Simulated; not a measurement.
The Rn⁺ ion in the configuration [Xe] 4f14 5d10 6s2 6p5 (high spin). Method: scalar-relativistic Kohn-Sham, LDA (Slater exchange, Perdew-Wang correlation), spin-polarised, spherical densities, finite nucleus; computed with the in-house radial solver.

```
Z 86
configuration [Hg] 6p5
relativity scalar-relativistic
functional lda,pw
spin polarised
nucleus finite rms 5.6915 fm
c 137.035999084
response adiabatic LDA kernel
```

Wanted: the radial probability densities P² of 5d up, 6p up and 6s up, each times its occupation.

5d up: outer maximum at 0.935 bohr, ⟨r⟩ = 1.08 bohr, 2 nodes, eigenvalue −55.8 eV; 6s up: outer maximum at 1.64 bohr, ⟨r⟩ = 1.83 bohr, 5 nodes, eigenvalue −31.3 eV; 6p up: outer maximum at 2.02 bohr, ⟨r⟩ = 2.34 bohr, 4 nodes, eigenvalue −16.4 eV.

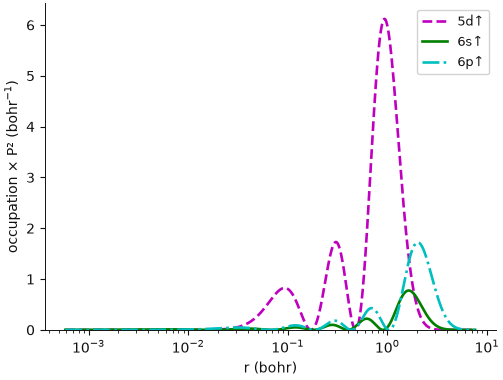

The run behind this needed 3.7 s on one thread (processor not recorded).
